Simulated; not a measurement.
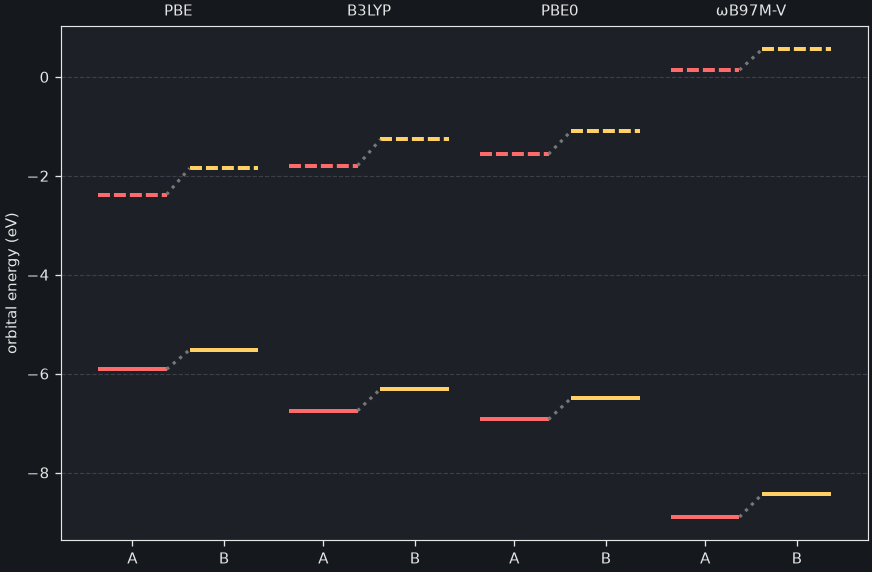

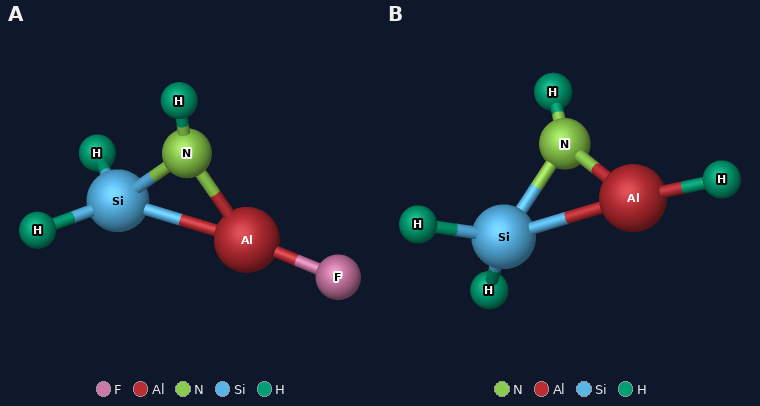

One change: A, AlSiNH₃F (SMILES [F][Al]1[NH][SiH2]1), becomes B, AlSiNH₄ (SMILES [NH]1[AlH][SiH2]1). F on Al is replaced by H. HOMO (solid) and LUMO (dashed) computed in def2-TZVPP at PBE0-D4/def2-TZVP geometries, both minima by their frequencies, gas phase. Empty levels above zero depend strongly on the basis.

What does the change do to HOMO and LUMO?

PBE: the HOMO rises by 0.39 eV, the LUMO rises by 0.53 eV, and the separation goes from 3.54 to 3.67 eV. B3LYP: the HOMO rises by 0.44 eV, the LUMO rises by 0.53 eV, and the separation goes from 4.96 to 5.05 eV. PBE0: the HOMO rises by 0.44 eV, the LUMO rises by 0.47 eV, and the separation goes from 5.37 to 5.40 eV. ωB97M-V: the HOMO rises by 0.47 eV, the LUMO rises by 0.42 eV, and the separation goes from 9.04 to 9.00 eV.

Do the functionals agree on the effect?

They agree on the direction for both levels; the HOMO shift lies between 0.39 and 0.47 eV and the LUMO shift between 0.42 and 0.53 eV, while the separations themselves differ by up to 5.5 eV between functionals.
